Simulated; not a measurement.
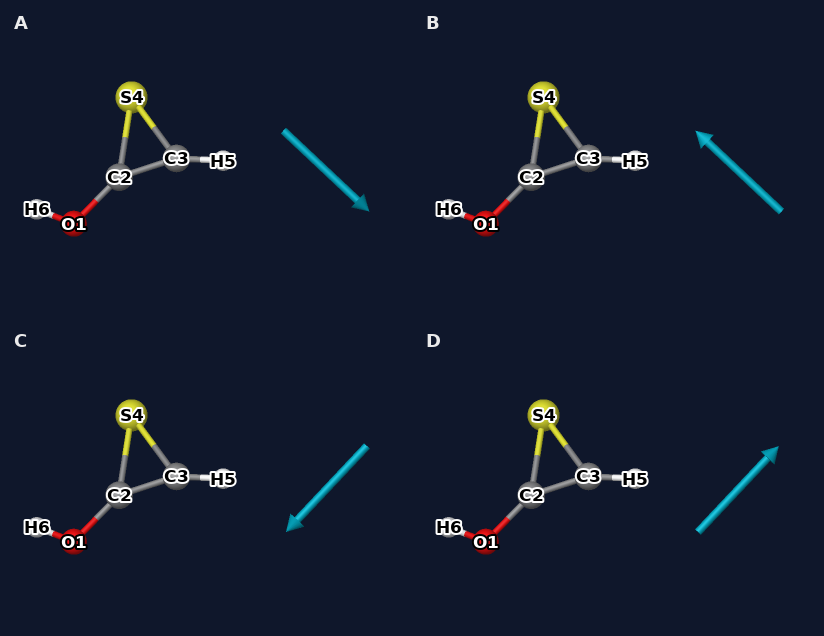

The same molecule four times, each with an arrow. The geometry was computed by an optimisation with PBE-D4/def2-SVP. No frequency run is at hand to confirm it as a minimum. Level of theory: RKS PBE-D4/def2-SVP.

**Which arrow points along the dipole moment, from the negative to the positive end?**

C. The dipole moment is 1.60 D; it points from the side of H5 to the side of H6 (the outermost atoms at the two ends).

The run behind this (6 atoms in its input) took 9 s of wall time on 2 threads of Intel Xeon 6975P-C. The host was shared, so the time is rough. The program was a development build.
